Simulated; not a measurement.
A series of calculations on Si2H6O

**1. Relaxation**

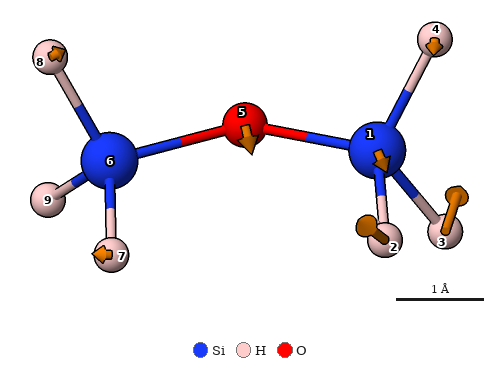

This is a relaxation of Si$_{2}$H$_{6}$O. The starting structure is drawn; orange arrows show the displacements, magnified 3 times. The two geometries are superimposed by the best rigid fit.

Style: ball-and-stick. Shown face on.

The run was meant to prepare an end point of a later path (reaction) calculation, from a guessed geometry; whether the relaxed structure still is that end point isn't judged here.

Theory: RKS PBE0-D4/cc-pVDZ. Settings: no spin polarisation; force threshold 0.03 eV/Å; at most 50 steps.

Question: What did the optimiser do to the structure, and how much energy did it gain?

Answer: After 4 geometry steps the energy has fallen by 0.490 eV. The largest force component goes from 1.5 to 0.0065 eV/Å. The atom that moves furthest after the best rigid fit is H3 (0.34 Å). By element the largest moves are H 0.34 Å, O 0.12 Å, Si 0.10 Å. Some distances before and after: Si1–H2 1.455 → 1.500 Å, Si1–H3 1.454 → 1.496 Å, Si1–H4 1.489 → 1.497 Å, Si1–O5 1.673 → 1.679 Å. Among the angles between lasting bonds that change: H2–Si1–H3 82.7° → 109.7°, H2–Si1–H4 116.1° → 109.5°, H3–Si1–O5 115.1° → 108.6°. Cost: 19 s on 1 thread of Arm Neoverse V1, on a shared host, peak memory 0.15 GiB.

**2. Relaxation**

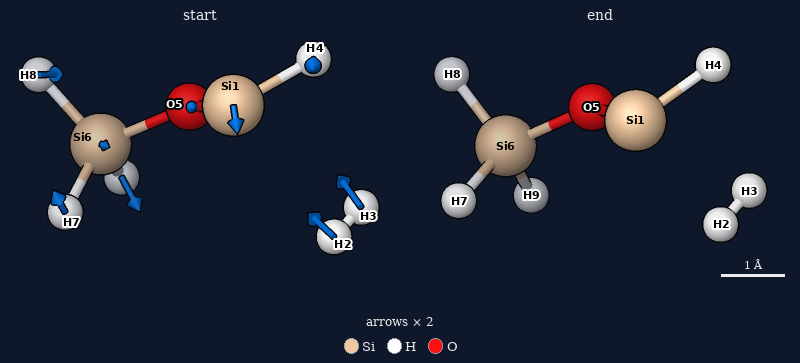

The structure of Si2H6O before (left) and after (right) a relaxation, at one scale. The blue arrows give the displacements, magnified 2 times.

A ball-and-stick model, seen at a tilt.

The run was meant to prepare an end point of a later path (reaction) calculation, from a guessed geometry; whether the relaxed structure still is that end point isn't judged here.

Level of theory: RKS PBE0-D4/cc-pVDZ.

Input file:
```yaml
crystal:
  periodic: [false, false, false]
  atoms:
    - { symbol: Si, position_ang: [-0.747294, 0.405906, 0.458496] }
    - { symbol: H, position_ang: [1.800034, 0.0797, 1.150873] }
    - { symbol: H, position_ang: [1.904751, 0.221918, 0.452759] }
    - { symbol: H, position_ang: [-0.10555, 0.944846, -0.837051] }
    - { symbol: O, position_ang: [-1.141635, -1.119413, -0.168328] }
    - { symbol: Si, position_ang: [-1.863414, -2.530784, 0.417492] }
    - { symbol: H, position_ang: [-1.760439, -2.589446, 1.911633] }
    - { symbol: H, position_ang: [-3.300928, -2.557591, 0.006309] }
    - { symbol: H, position_ang: [-1.141625, -3.690435, -0.184883] }
basis:
  gaussian: { orbitals: cc-pVDZ }
hamiltonian:
  xc: pbe0
  dispersion: d4
relax:
  f_tol: 0.03
  max_steps: 50
```

Launched with:
```bash
dft run input.yaml --threads 1 --pin off --max-ram 2048MiB --backend cpu --events-out ev --progress --plain --runs-dir out
```

> Describe what moved and what it gained.

After 12 accepted moves (14 points after the start) the energy has fallen by 1.67 kcal/mol. The largest force component goes from 1.8 to 0.014 eV/Å. The line search rejected the trial steps at points 2, 6 of the run, counted from 0. The atom that moves furthest after the best rigid fit is H3 (0.46 Å). Largest moves by element: H 0.46 Å, Si 0.26 Å, O 0.11 Å. Near-neighbour distances that change, for instance: H2–H3 0.720 → 0.778 Å, Si1–H4 1.543 → 1.550 Å. Among the angles between lasting bonds that change: Si1–O5–Si6 136.3° → 133.2°. Among other motions, groups turn about O5–Si6 by about 25°.

Limits of the set-up: the start holds two separate molecules, 2.5 Å apart at their closest, whose relative position is a soft coordinate.

**3. Path**

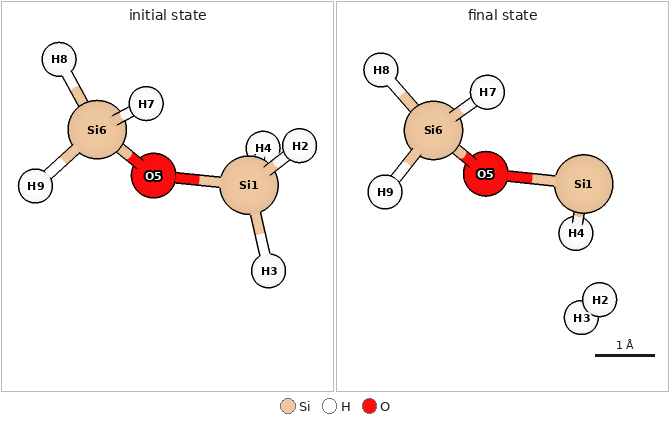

The two relaxed end points of a path for Si₂H₆O. Style: ball-and-stick. Shown at a tilt.

Method: RKS PBE0-D4/cc-pVDZ.

Run with 9 movable images; climbing image; force threshold 0.03 eV/Å; iteration limit 59.

Start:
```xyz
9

Si    0.2400    0.0406    0.1591
H     0.3014    0.1767    1.6521
H     1.6211   -0.1382   -0.3876
H    -0.3795    1.2697   -0.4295
O    -0.6812   -1.2980   -0.2635
Si   -1.6503   -2.4609    0.4626
H    -1.3892   -2.5037    1.9394
H    -3.0921   -2.1344    0.2231
H    -1.3263   -3.7869   -0.1484
```

End:
```xyz
9

Si   -0.5415    0.3765    0.7083
H     1.5940   -0.2185    0.7466
H     1.6094   -0.0044   -0.0015
H    -0.1459    1.1457   -0.5774
O    -1.1514   -1.0027   -0.0744
Si   -1.7904   -2.4618    0.4860
H    -1.8434   -2.4714    1.9853
H    -3.1685   -2.6195   -0.0716
H    -0.9184   -3.5792    0.0059
```

Q: What barrier does the band find between them, and by what path?

A: The energy climbs by 2.76 eV to image 6 and then falls by 0.69 eV, so the end point sits at +2.07 eV. Image 2 lies below both ends, at 0.00 eV, which points to an intermediate minimum that so few images don't resolve. Breaking: Si1–H2 (1.50 → 1.53 at the top → 2.22 Å), Si1–H3 (1.50 → 1.70 at the top → 2.30 Å). Forming: H2–H3 (2.45 → 1.23 at the top → 0.78 Å). The band is converged. At the top, the vibrational analysis gives one imaginary mode (1223i cm⁻¹), as a transition state must have.

Energies of the converged images:

```csv
image,path (Å),E (eV)
0,0.00,0.000
1,0.58,-0.001
2,1.16,-0.005
3,1.74,-0.003
4,2.32,0.038
5,2.90,1.240
6,3.47,2.755
7,3.74,2.409
8,4.02,2.108
9,4.29,2.071
10,4.57,2.069
```

The geometry at the top of the path:

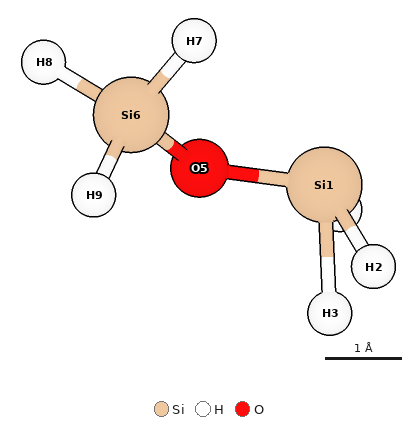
